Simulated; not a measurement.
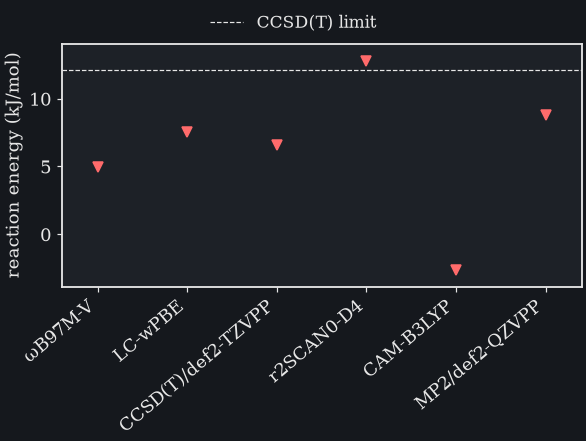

Electronic reaction energy of SiAsH₅O (O[AsH][SiH3]) + H₂O (O) → AsH₃O₂ (O[AsH]O) + SiH₄ ([SiH4]) (SMILES in brackets) at several levels (functionals in def2-TZVPP unless a basis is named), isolated molecules at PBE0-D4 triple-zeta geometries, minima by their frequencies, no zero-point or thermal terms. The line is frozen-core CCSD(T) at the basis limit (MP2 extrapolated from triple and quadruple zeta, plus CCSD(T) less MP2 in a smaller set). No dispersion term is added to LC-wPBE and CAM-B3LYP. The distance of CCSD(T)/def2-TZVPP and MP2/def2-QZVPP to the limit includes basis error. The limit lies 5.5 kJ/mol from CCSD(T)/def2-TZVPP, so the line itself is uncertain by a part of that.

Question: What do zero-point energy and temperature add?

Answer: Zero-point change −1.9 kJ/mol; at 298.15 K and 1 bar the CCSD(T) limit plus thermal terms gives an enthalpy of reaction of 6.9 and a free energy of 12.7 kJ/mol (harmonic PBE0-D4 modes, ideal gas).

Question: Give the values.

Answer:
| level | kJ/mol | less CCSD(T) limit |
| --- | --- | --- |
| ωB97M-V | 5.0 | −7.2 |
| LC-wPBE | 7.5 | −4.6 |
| CCSD(T)/def2-TZVPP | 6.6 | −5.5 |
| r2SCAN0-D4 | 12.8 | 0.7 |
| CAM-B3LYP | −2.6 | −14.8 |
| MP2/def2-QZVPP | 8.8 | −3.4 |
| CCSD(T) limit | 12.2 | 0.0 |

Note: no scalar relativity up to krypton; outer-core shells are correlated without core-valence functions, which makes the correlated values less sure.
